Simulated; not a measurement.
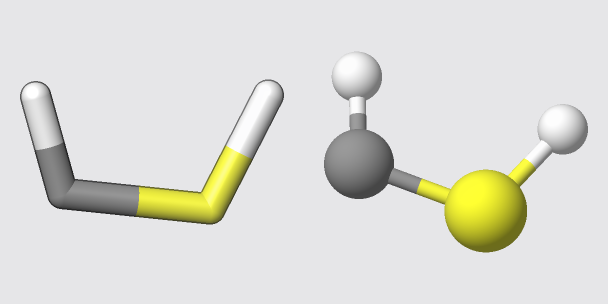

Two views of one molecule. Colours: carbon grey, sulfur yellow, hydrogen white.

The computed structure is the end point of a PBE0-D4/def2-TZVP optimisation. No frequency run is at hand to confirm it as a minimum.

Which formula does it have?

CH₂S, 4 atoms: 1 carbon, 2 hydrogen and 1 sulfur.

How many sets of symmetry-equivalent atoms are there?

4: 1 C, 1 S, 1 H, 1 H.

The PBE0-D4/def2-TZVP run behind this (4 atoms in its input) needed 3.8 s on 2 threads of Arm Neoverse V2. The host was shared with other jobs. The program was a development build.
